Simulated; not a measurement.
# Gap against strain: armchair MoS2 nanoribbon (N = 6, bare edges)

Set-up. Plane waves with PAW datasets, PBE, Fermi-Dirac smearing of 0.05 eV, no spin-orbit coupling. The period is scaled from its relaxed value of 5.446 Å and the atoms relax, within the symmetry of the start, at each strain ε (in %); gaps, in eV, are read on a band path.

| period (Å) | energy (eV a cell) | place of the conduction minimum (Γ = 0, Z = 1) | ε | gap |
| --- | --- | --- | --- | --- |
| 5.228 | +0.229 | 0.00 | −4 | 0.383 |
| 5.337 | +0.058 | 0.00 | −2 | 0.424 |
| 5.446 | 0.000 | 0.44 | 0 | 0.4565 |
| 5.663 | +0.202 | 0.46 | 4 | 0.504 |
| 5.772 | +0.443 | 0.47 | 6 | 0.496 |

One run is withheld: period (Å) = 5.555, with ε = 2. Fit a straight line gap = a + b × ε to the 5 rows shown and predict it.

**Fit.** The means are 0.8 for ε and 0.4527 for gap. The sum of products of deviations is 0.8012 and the sum of squares in ε is 68.8, so b = 0.8012 / 68.8 = 0.01165 and a = 0.4527 − (0.01165) × 0.8 = 0.4434. The residuals' standard deviation, with 3 degrees of freedom, is σ = 0.017.

**Prediction.** gap = 0.4434 + (0.01165) × 2 = 0.4667. The run gave 0.48, so the prediction less the run is −0.013. The standard error of a prediction there, σ√(1 + 1/5 + (2 − 0.8)²/68.8), is 0.019, and the miss is 0.71 times that, for a point between the fitted rows. With so few rows σ is itself uncertain.

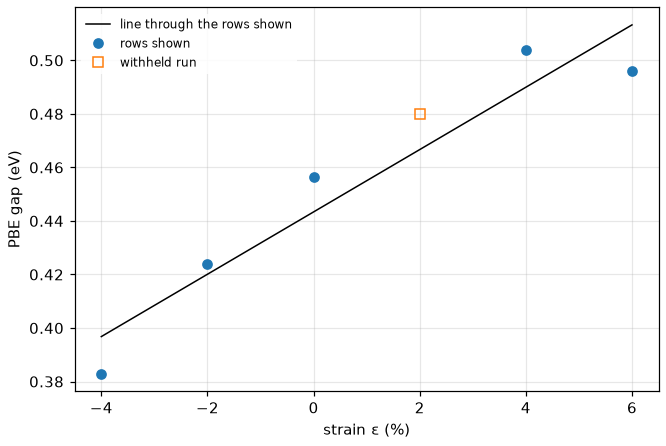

The fitted line, the rows shown and the withheld run.

The gap does not move one way: it turns somewhere between ε = 2 and 6 %, and the true extreme can lie between the rows, beyond the values shown. The conduction minimum changes its place within the series, which a single slope can't follow.

**Limits.** Kohn-Sham gaps of a wire among periodic images, which in a check on one flat ribbon (7 Å apart) lowered the gap by 0.2 eV and flattened the slope; the slope b × 100 is a mean deformation potential of the gap, in eV per unit strain. Between neighbouring runs it lies between −0.4 and 2.0 eV, so a bend, a kink or scatter between runs makes one line a rough account. The unstrained row comes from a denser mesh than the others, which shifts its energy a little. Series of this kind are told only where this holds: a gap at every strain (compound wires with polar facets were set aside first). 88 of 101 did.

Measured cost of this study's runs, whether or not they are used above (MoS2, 18 atoms, cutoff 420 eV), all on 4 threads of Arm Neoverse V2, shared host:

| run | level | k-mesh | runs | wall time |
| --- | --- | --- | --- | --- |
| cell relaxation | PBE, spin-polarised | 1×1×15 | 1 | 5 min |
| SCF, bands and DOS | PBE | 1×1×15 | 1 | 2.2 min |
| relaxation of atoms and bands | PBE, spin-polarised | 1×1×12 | 2 | 6.1 to 6.7 min each |
| relaxation of atoms and bands | PBE, spin-polarised | 1×1×11 | 3 | 6 to 7 min each |
